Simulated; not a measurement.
## Run report: GeH₂OF₂, molecular dynamics (part 1 of 3)

The run: molecular dynamics of GeH₂OF₂. Method and program: RKS PBE0-D4/def2-SVP.

It belongs to a series of runs on one base structure; here: dynamics from the start. Figures and captions count atoms from 1; the log counts them from 0 in places.

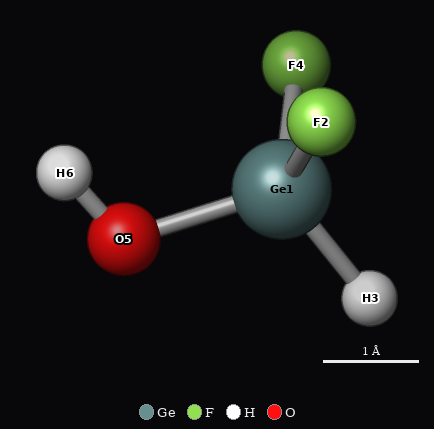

Figure 1. The structure as given in the input (ball-and-stick view, seen at a tilt; atoms are numbered from 1 in the order of the input). Sticks mark near contacts.

The input:
```yaml
crystal:
  periodic: [false, false, false]
  atoms:
    - { symbol: Ge, position_ang: [0.087446, -0.066483, 0.016478] }
    - { symbol: F, position_ang: [0.098699, 0.086456, 1.734573] }
    - { symbol: H, position_ang: [1.482808, 0.050208, -0.565919] }
    - { symbol: F, position_ang: [-0.926779, 1.232004, -0.494043] }
    - { symbol: O, position_ang: [-0.651763, -1.582434, -0.422093] }
    - { symbol: H, position_ang: [-1.542111, -1.703152, -0.070996] }
basis:
  gaussian: { orbitals: def2-SVP }
hamiltonian:
  xc: pbe0
  dispersion: d4
md:
  timestep: 0.5
  n_steps: 100
  ensemble: nvt_nose_hoover
  temperature: 100.0
  initial_velocities: maxwell_boltzmann
  seed: 880066
  nose_hoover: { tau: 300.0, chain_length: 3 }
```

Hardware: 1 thread of Arm Neoverse V1, 24 GiB of memory available, shared host.

Launched with:
```bash
dft run input.yaml --threads 1 --pin off --max-ram 2048MiB --backend cpu --events-out ev --progress --plain --runs-dir out
```

What the program printed:
```
Engine: dft, aarch64-unknown-linux-gnu
Functional definition: PBE0
  parameter a = 0.25
  parameter kappa = 0.804
  parameter beta = 0.06672455060314922
  exchange = (1 - a)*pbe_x(kappa = kappa, mu = beta*pi^2/3) + a*exact_x
  correlation = pbe_c(beta = beta)
863 factors; integrals over basis functions are off by at most 3.7e-4 eV
mean field evaluation 1: about -64000.6455 eV, gradient 6.1e1 eV
mean field evaluation 2: about -63991.2808 eV, gradient 9.7e1 eV
mean field evaluation 4: about -64006.6195 eV, gradient 4.1e0 eV
mean field evaluation 8: about -64006.6618 eV, gradient 1.5e-1 eV
mean field evaluation 16: about -64006.6618 eV, gradient 8.8e-6 eV
mean field -64006.66179010 eV, -2352.2014355125 hartree, gradient 8.8e-6 eV, S^2 0.000000; 0 other end points of the search recorded, 0 dependent functions left out
the calculation of the forces begins
reference -64006.66181102 eV, -2352.2014362814 hartree; 30, 30 occupied and 54, 54 virtual orbitals, 863 factors
md step     0: t =     0.00 fs  T =   100.0 K  F+E_penalty+E_count = -64006.73707961 eV  E_kin = 0.051704 eV  conserved = -64006.68537561 eV  (26 SCF iters)
these checks for a lower state are left out or cut short: starts, cluster_reference, orbital_swaps, neighbouring_geometries, increment
863 factors; integrals over basis functions are off by at most 3.7e-4 eV
mean field -64006.66093971 eV, -2352.2014042612 hartree, gradient 1.4e-5 eV, S^2 0.000000; 0 other end points of the search recorded, 0 dependent functions left out
the calculation of the forces begins
reference -64006.66096066 eV, -2352.2014050311 hartree; 30, 30 occupied and 54, 54 virtual orbitals, 863 factors
md step     1: t =     0.50 fs  T =    98.4 K  F+E_penalty+E_count = -64006.73623167 eV  E_kin = 0.050871 eV  conserved = -64006.68536076 eV  (30 SCF iters)
[... from here on the SCF iterations and repeated set-up lines of each step are left out, up to the last step ...]
md step     2: t =     1.00 fs  T =    93.9 K  F+E_penalty+E_count = -64006.73386991 eV  E_kin = 0.048542 eV  conserved = -64006.68532767 eV  (24 SCF iters)
md step     3: t =     1.50 fs  T =    87.4 K  F+E_penalty+E_count = -64006.73050069 eV  E_kin = 0.045214 eV  conserved = -64006.68528657 eV  (24 SCF iters)
md step     4: t =     2.00 fs  T =    80.3 K  F+E_penalty+E_count = -64006.72676021 eV  E_kin = 0.041512 eV  conserved = -64006.68524876 eV  (25 SCF iters)
md step     5: t =     2.50 fs  T =    73.5 K  F+E_penalty+E_count = -64006.72324085 eV  E_kin = 0.038019 eV  conserved = -64006.68522195 eV  (24 SCF iters)
md step     6: t =     3.00 fs  T =    68.0 K  F+E_penalty+E_count = -64006.72036914 eV  E_kin = 0.035161 eV  conserved = -64006.68520818 eV  (24 SCF iters)
md step     7: t =     3.50 fs  T =    64.1 K  F+E_penalty+E_count = -64006.71836979 eV  E_kin = 0.033165 eV  conserved = -64006.68520494 eV  (25 SCF iters)
md step     8: t =     4.00 fs  T =    62.1 K  F+E_penalty+E_count = -64006.71730232 eV  E_kin = 0.032095 eV  conserved = -64006.68520793 eV  (24 SCF iters)
md step     9: t =     4.50 fs  T =    61.7 K  F+E_penalty+E_count = -64006.71712476 eV  E_kin = 0.031911 eV  conserved = -64006.68521441 eV  (25 SCF iters)
md step    10: t =     5.00 fs  T =    62.9 K  F+E_penalty+E_count = -64006.71773533 eV  E_kin = 0.032512 eV  conserved = -64006.68522456 eV  (24 SCF iters)
md step    11: t =     5.50 fs  T =    65.2 K  F+E_penalty+E_count = -64006.71897164 eV  E_kin = 0.033733 eV  conserved = -64006.68524053 eV  (24 SCF iters)
md step    12: t =     6.00 fs  T =    68.3 K  F+E_penalty+E_count = -64006.72058026 eV  E_kin = 0.035319 eV  conserved = -64006.68526399 eV  (24 SCF iters)
md step    13: t =     6.50 fs  T =    71.4 K  F+E_penalty+E_count = -64006.72219271 eV  E_kin = 0.036902 eV  conserved = -64006.68529392 eV  (23 SCF iters)
md step    14: t =     7.00 fs  T =    73.5 K  F+E_penalty+E_count = -64006.72334287 eV  E_kin = 0.038021 eV  conserved = -64006.68532541 eV  (25 SCF iters)
md step    15: t =     7.50 fs  T =    73.9 K  F+E_penalty+E_count = -64006.72354504 eV  E_kin = 0.038199 eV  conserved = -64006.68535068 eV  (25 SCF iters)
md step    16: t =     8.00 fs  T =    71.7 K  F+E_penalty+E_count = -64006.72242064 eV  E_kin = 0.037066 eV  conserved = -64006.68536001 eV  (24 SCF iters)
md step    17: t =     8.50 fs  T =    66.7 K  F+E_penalty+E_count = -64006.71984121 eV  E_kin = 0.034500 eV  conserved = -64006.68534710 eV  (24 SCF iters)
md step    18: t =     9.00 fs  T =    59.4 K  F+E_penalty+E_count = -64006.71602611 eV  E_kin = 0.030722 eV  conserved = -64006.68531156 eV  (24 SCF iters)
md step    19: t =     9.50 fs  T =    50.9 K  F+E_penalty+E_count = -64006.71154517 eV  E_kin = 0.026292 eV  conserved = -64006.68526086 eV  (25 SCF iters)
md step    20: t =    10.00 fs  T =    42.6 K  F+E_penalty+E_count = -64006.70720064 eV  E_kin = 0.022001 eV  conserved = -64006.68520868 eV  (24 SCF iters)
md step    21: t =    10.50 fs  T =    36.1 K  F+E_penalty+E_count = -64006.70381384 eV  E_kin = 0.018653 eV  conserved = -64006.68517017 eV  (27 SCF iters)
md step    22: t =    11.00 fs  T =    32.6 K  F+E_penalty+E_count = -64006.70199007 eV  E_kin = 0.016844 eV  conserved = -64006.68515618 eV  (23 SCF iters)
md step    23: t =    11.50 fs  T =    32.5 K  F+E_penalty+E_count = -64006.70195134 eV  E_kin = 0.016793 eV  conserved = -64006.68516907 eV  (22 SCF iters)
md step    24: t =    12.00 fs  T =    35.4 K  F+E_penalty+E_count = -64006.70349961 eV  E_kin = 0.018308 eV  conserved = -64006.68520253 eV  (24 SCF iters)
md step    25: t =    12.50 fs  T =    40.4 K  F+E_penalty+E_count = -64006.70611335 eV  E_kin = 0.020881 eV  conserved = -64006.68524507 eV  (23 SCF iters)
md step    26: t =    13.00 fs  T =    46.1 K  F+E_penalty+E_count = -64006.70912393 eV  E_kin = 0.023852 eV  conserved = -64006.68528506 eV  (25 SCF iters)
md step    27: t =    13.50 fs  T =    51.4 K  F+E_penalty+E_count = -64006.71189640 eV  E_kin = 0.026597 eV  conserved = -64006.68531451 eV  (24 SCF iters)
md step    28: t =    14.00 fs  T =    55.4 K  F+E_penalty+E_count = -64006.71395489 eV  E_kin = 0.028641 eV  conserved = -64006.68533044 eV  (24 SCF iters)
md step    29: t =    14.50 fs  T =    57.5 K  F+E_penalty+E_count = -64006.71503082 eV  E_kin = 0.029715 eV  conserved = -64006.68533413 eV  (24 SCF iters)
md step    30: t =    15.00 fs  T =    57.5 K  F+E_penalty+E_count = -64006.71504700 eV  E_kin = 0.029738 eV  conserved = -64006.68532857 eV  (25 SCF iters)
md step    31: t =    15.50 fs  T =    55.7 K  F+E_penalty+E_count = -64006.71407220 eV  E_kin = 0.028778 eV  conserved = -64006.68531639 eV  (24 SCF iters)
md step    32: t =    16.00 fs  T =    52.2 K  F+E_penalty+E_count = -64006.71228005 eV  E_kin = 0.027004 eV  conserved = -64006.68529958 eV  (24 SCF iters)
md step    33: t =    16.50 fs  T =    47.7 K  F+E_penalty+E_count = -64006.70992735 eV  E_kin = 0.024675 eV  conserved = -64006.68527783 eV  (25 SCF iters)
md step    34: t =    17.00 fs  T =    42.8 K  F+E_penalty+E_count = -64006.70735420 eV  E_kin = 0.022130 eV  conserved = -64006.68525134 eV  (23 SCF iters)
md step    35: t =    17.50 fs  T =    38.3 K  F+E_penalty+E_count = -64006.70497807 eV  E_kin = 0.019785 eV  conserved = -64006.68522218 eV  (23 SCF iters)
md step    36: t =    18.00 fs  T =    35.0 K  F+E_penalty+E_count = -64006.70325646 eV  E_kin = 0.018091 eV  conserved = -64006.68519592 eV  (23 SCF iters)
md step    37: t =    18.50 fs  T =    33.8 K  F+E_penalty+E_count = -64006.70260116 eV  E_kin = 0.017453 eV  conserved = -64006.68517982 eV  (24 SCF iters)
md step    38: t =    19.00 fs  T =    35.0 K  F+E_penalty+E_count = -64006.70326265 eV  E_kin = 0.018116 eV  conserved = -64006.68518046 eV  (24 SCF iters)
md step    39: t =    19.50 fs  T =    38.8 K  F+E_penalty+E_count = -64006.70522767 eV  E_kin = 0.020062 eV  conserved = -64006.68520028 eV  (23 SCF iters)
md step    40: t =    20.00 fs  T =    44.5 K  F+E_penalty+E_count = -64006.70818301 eV  E_kin = 0.022984 eV  conserved = -64006.68523567 eV  (24 SCF iters)
md step    41: t =    20.50 fs  T =    50.9 K  F+E_penalty+E_count = -64006.71157310 eV  E_kin = 0.026335 eV  conserved = -64006.68527797 eV  (23 SCF iters)
md step    42: t =    21.00 fs  T =    57.0 K  F+E_penalty+E_count = -64006.71473527 eV  E_kin = 0.029461 eV  conserved = -64006.68531676 eV  (23 SCF iters)
md step    43: t =    21.50 fs  T =    61.4 K  F+E_penalty+E_count = -64006.71706211 eV  E_kin = 0.031764 eV  conserved = -64006.68534373 eV  (25 SCF iters)
md step    44: t =    22.00 fs  T =    63.5 K  F+E_penalty+E_count = -64006.71813385 eV  E_kin = 0.032828 eV  conserved = -64006.68535459 eV  (26 SCF iters)
md step    45: t =    22.50 fs  T =    62.8 K  F+E_penalty+E_count = -64006.71778683 eV  E_kin = 0.032490 eV  conserved = -64006.68534940 eV  (25 SCF iters)
md step    46: t =    23.00 fs  T =    59.6 K  F+E_penalty+E_count = -64006.71611363 eV  E_kin = 0.030838 eV  conserved = -64006.68533104 eV  (24 SCF iters)
md step    47: t =    23.50 fs  T =    54.5 K  F+E_penalty+E_count = -64006.71341432 eV  E_kin = 0.028169 eV  conserved = -64006.68530419 eV  (23 SCF iters)
md step    48: t =    24.00 fs  T =    48.2 K  F+E_penalty+E_count = -64006.71012222 eV  E_kin = 0.024910 eV  conserved = -64006.68527360 eV  (24 SCF iters)
md step    49: t =    24.50 fs  T =    41.7 K  F+E_penalty+E_count = -64006.70672651 eV  E_kin = 0.021547 eV  conserved = -64006.68524371 eV  (23 SCF iters)
md step    50: t =    25.00 fs  T =    35.9 K  F+E_penalty+E_count = -64006.70370244 eV  E_kin = 0.018551 eV  conserved = -64006.68521826 eV  (23 SCF iters)
md step    51: t =    25.50 fs  T =    31.6 K  F+E_penalty+E_count = -64006.70145323 eV  E_kin = 0.016322 eV  conserved = -64006.68520041 eV  (24 SCF iters)
md step    52: t =    26.00 fs  T =    29.3 K  F+E_penalty+E_count = -64006.70026091 eV  E_kin = 0.015139 eV  conserved = -64006.68519298 eV  (24 SCF iters)
md step    53: t =    26.50 fs  T =    29.2 K  F+E_penalty+E_count = -64006.70024209 eV  E_kin = 0.015117 eV  conserved = -64006.68519842 eV  (24 SCF iters)
md step    54: t =    27.00 fs  T =    31.3 K  F+E_penalty+E_count = -64006.70130971 eV  E_kin = 0.016167 eV  conserved = -64006.68521790 eV  (24 SCF iters)
md step    55: t =    27.50 fs  T =    34.8 K  F+E_penalty+E_count = -64006.70315390 eV  E_kin = 0.017981 eV  conserved = -64006.68524996 eV  (23 SCF iters)
md step    56: t =    28.00 fs  T =    38.8 K  F+E_penalty+E_count = -64006.70526574 eV  E_kin = 0.020057 eV  conserved = -64006.68528911 eV  (23 SCF iters)
md step    57: t =    28.50 fs  T =    42.1 K  F+E_penalty+E_count = -64006.70702294 eV  E_kin = 0.021780 eV  conserved = -64006.68532611 eV  (23 SCF iters)
md step    58: t =    29.00 fs  T =    43.6 K  F+E_penalty+E_count = -64006.70783316 eV  E_kin = 0.022569 eV  conserved = -64006.68535090 eV  (24 SCF iters)
md step    59: t =    29.50 fs  T =    42.6 K  F+E_penalty+E_count = -64006.70729418 eV  E_kin = 0.022028 eV  conserved = -64006.68535574 eV  (24 SCF iters)
md step    60: t =    30.00 fs  T =    38.8 K  F+E_penalty+E_count = -64006.70531496 eV  E_kin = 0.020069 eV  conserved = -64006.68533884 eV  (24 SCF iters)
md step    61: t =    30.50 fs  T =    32.8 K  F+E_penalty+E_count = -64006.70214743 eV  E_kin = 0.016939 eV  conserved = -64006.68530465 eV  (24 SCF iters)
md step    62: t =    31.00 fs  T =    25.4 K  F+E_penalty+E_count = -64006.69831805 eV  E_kin = 0.013154 eV  conserved = -64006.68526231 eV  (23 SCF iters)
md step    63: t =    31.50 fs  T =    18.1 K  F+E_penalty+E_count = -64006.69448508 eV  E_kin = 0.009363 eV  conserved = -64006.68522256 eV  (24 SCF iters)
md step    64: t =    32.00 fs  T =    12.0 K  F+E_penalty+E_count = -64006.69127182 eV  E_kin = 0.006180 eV  conserved = -64006.68519386 eV  (23 SCF iters)
md step    65: t =    32.50 fs  T =     7.8 K  F+E_penalty+E_count = -64006.68913044 eV  E_kin = 0.004052 eV  conserved = -64006.68518077 eV  (21 SCF iters)
md step    66: t =    33.00 fs  T =     6.2 K  F+E_penalty+E_count = -64006.68827061 eV  E_kin = 0.003191 eV  conserved = -64006.68518280 eV  (21 SCF iters)
md step    67: t =    33.50 fs  T =     6.9 K  F+E_penalty+E_count = -64006.68866469 eV  E_kin = 0.003573 eV  conserved = -64006.68519578 eV  (26 SCF iters)
md step    68: t =    34.00 fs  T =     9.7 K  F+E_penalty+E_count = -64006.69011161 eV  E_kin = 0.005002 eV  conserved = -64006.68521414 eV  (23 SCF iters)
md step    69: t =    34.50 fs  T =    13.9 K  F+E_penalty+E_count = -64006.69232319 eV  E_kin = 0.007195 eV  conserved = -64006.68523366 eV  (24 SCF iters)
md step    70: t =    35.00 fs  T =    19.0 K  F+E_penalty+E_count = -64006.69499078 eV  E_kin = 0.009845 eV  conserved = -64006.68525294 eV  (22 SCF iters)
md step    71: t =    35.50 fs  T =    24.5 K  F+E_penalty+E_count = -64006.69780798 eV  E_kin = 0.012645 eV  conserved = -64006.68527326 eV  (24 SCF iters)
md step    72: t =    36.00 fs  T =    29.5 K  F+E_penalty+E_count = -64006.70045412 eV  E_kin = 0.015271 eV  conserved = -64006.68529605 eV  (23 SCF iters)
md step    73: t =    36.50 fs  T =    33.6 K  F+E_penalty+E_count = -64006.70257697 eV  E_kin = 0.017374 eV  conserved = -64006.68531949 eV  (23 SCF iters)
md step    74: t =    37.00 fs  T =    36.0 K  F+E_penalty+E_count = -64006.70382063 eV  E_kin = 0.018603 eV  conserved = -64006.68533780 eV  (23 SCF iters)
md step    75: t =    37.50 fs  T =    36.2 K  F+E_penalty+E_count = -64006.70391604 eV  E_kin = 0.018698 eV  conserved = -64006.68534282 eV  (23 SCF iters)
md step    76: t =    38.00 fs  T =    34.1 K  F+E_penalty+E_count = -64006.70280564 eV  E_kin = 0.017606 eV  conserved = -64006.68532805 eV  (24 SCF iters)
md step    77: t =    38.50 fs  T =    30.1 K  F+E_penalty+E_count = -64006.70073866 eV  E_kin = 0.015578 eV  conserved = -64006.68529323 eV  (23 SCF iters)
md step    78: t =    39.00 fs  T =    25.5 K  F+E_penalty+E_count = -64006.69827265 eV  E_kin = 0.013162 eV  conserved = -64006.68524583 eV  (24 SCF iters)
md step    79: t =    39.50 fs  T =    21.5 K  F+E_penalty+E_count = -64006.69615748 eV  E_kin = 0.011097 eV  conserved = -64006.68519879 eV  (23 SCF iters)
md step    80: t =    40.00 fs  T =    19.5 K  F+E_penalty+E_count = -64006.69513231 eV  E_kin = 0.010107 eV  conserved = -64006.68516648 eV  (20 SCF iters)
md step    81: t =    40.50 fs  T =    20.7 K  F+E_penalty+E_count = -64006.69570380 eV  E_kin = 0.010688 eV  conserved = -64006.68515916 eV  (20 SCF iters)
md step    82: t =    41.00 fs  T =    25.1 K  F+E_penalty+E_count = -64006.69798692 eV  E_kin = 0.012954 eV  conserved = -64006.68517934 eV  (20 SCF iters)
md step    83: t =    41.50 fs  T =    32.1 K  F+E_penalty+E_count = -64006.70166631 eV  E_kin = 0.016596 eV  conserved = -64006.68522081 eV  (23 SCF iters)
md step    84: t =    42.00 fs  T =    40.6 K  F+E_penalty+E_count = -64006.70609226 eV  E_kin = 0.020976 eV  conserved = -64006.68527099 eV  (24 SCF iters)
md step    85: t =    42.50 fs  T =    49.0 K  F+E_penalty+E_count = -64006.71047546 eV  E_kin = 0.025321 eV  conserved = -64006.68531563 eV  (24 SCF iters)
md step    86: t =    43.00 fs  T =    56.0 K  F+E_penalty+E_count = -64006.71410850 eV  E_kin = 0.028933 eV  conserved = -64006.68534393 eV  (24 SCF iters)
md step    87: t =    43.50 fs  T =    60.6 K  F+E_penalty+E_count = -64006.71653409 eV  E_kin = 0.031358 eV  conserved = -64006.68535201 eV  (25 SCF iters)
md step    88: t =    44.00 fs  T =    62.8 K  F+E_penalty+E_count = -64006.71760686 eV  E_kin = 0.032449 eV  conserved = -64006.68534312 eV  (23 SCF iters)
md step    89: t =    44.50 fs  T =    62.5 K  F+E_penalty+E_count = -64006.71744592 eV  E_kin = 0.032315 eV  conserved = -64006.68532477 eV  (25 SCF iters)
md step    90: t =    45.00 fs  T =    60.4 K  F+E_penalty+E_count = -64006.71632465 eV  E_kin = 0.031223 eV  conserved = -64006.68530367 eV  (26 SCF iters)
md step    91: t =    45.50 fs  T =    57.0 K  F+E_penalty+E_count = -64006.71456716 eV  E_kin = 0.029495 eV  conserved = -64006.68528301 eV  (24 SCF iters)
md step    92: t =    46.00 fs  T =    53.1 K  F+E_penalty+E_count = -64006.71249705 eV  E_kin = 0.027453 eV  conserved = -64006.68526252 eV  (25 SCF iters)
md step    93: t =    46.50 fs  T =    49.2 K  F+E_penalty+E_count = -64006.71043969 eV  E_kin = 0.025425 eV  conserved = -64006.68524080 eV  (25 SCF iters)
md step    94: t =    47.00 fs  T =    45.9 K  F+E_penalty+E_count = -64006.70874065 eV  E_kin = 0.023755 eV  conserved = -64006.68521840 eV  (24 SCF iters)
md step    95: t =    47.50 fs  T =    44.1 K  F+E_penalty+E_count = -64006.70775555 eV  E_kin = 0.022796 eV  conserved = -64006.68519888 eV  (23 SCF iters)
md step    96: t =    48.00 fs  T =    44.2 K  F+E_penalty+E_count = -64006.70779233 eV  E_kin = 0.022851 eV  conserved = -64006.68518816 eV  (24 SCF iters)
md step    97: t =    48.50 fs  T =    46.6 K  F+E_penalty+E_count = -64006.70901942 eV  E_kin = 0.024081 eV  conserved = -64006.68519160 eV  (24 SCF iters)
md step    98: t =    49.00 fs  T =    51.1 K  F+E_penalty+E_count = -64006.71137994 eV  E_kin = 0.026429 eV  conserved = -64006.68521186 eV  (23 SCF iters)
md step    99: t =    49.50 fs  T =    57.2 K  F+E_penalty+E_count = -64006.71455211 eV  E_kin = 0.029574 eV  conserved = -64006.68524701 eV  (23 SCF iters)
these checks for a lower state are left out or cut short: starts, cluster_reference, orbital_swaps, neighbouring_geometries, increment
863 factors; integrals over basis functions are off by at most 3.7e-4 eV
mean field -64006.64263139 eV, -2352.2007314429 hartree, gradient 7.8e-6 eV, S^2 0.000000; 0 other end points of the search recorded, 0 dependent functions left out
the calculation of the forces begins
reference -64006.64265239 eV, -2352.2007322146 hartree; 30, 30 occupied and 54, 54 virtual orbitals, 863 factors
863 factors; integrals over basis functions are off by at most 3.7e-4 eV
mean field evaluation 672: about -64000.6345 eV, gradient 6.1e1 eV
mean field -64006.64263139 eV, -2352.2007314429 hartree, gradient 7.8e-6 eV, S^2 0.000000; 1 other end points of the search recorded, 0 dependent functions left out
the calculation of the forces begins
reference -64006.64265239 eV, -2352.2007322146 hartree; 30, 30 occupied and 54, 54 virtual orbitals, 863 factors
md step   100: t =    50.00 fs  T =    63.8 K  F+E_penalty+E_count = -64006.71798321 eV  E_kin = 0.032972 eV  conserved = -64006.68528984 eV  (27 SCF iters)
```

The PBE0-D4/def2-SVP dynamics run behind this (6 atoms in its input) took 5.5 min of wall time on one thread of Arm Neoverse V1. The machine was shared with other jobs. The program was a development build.
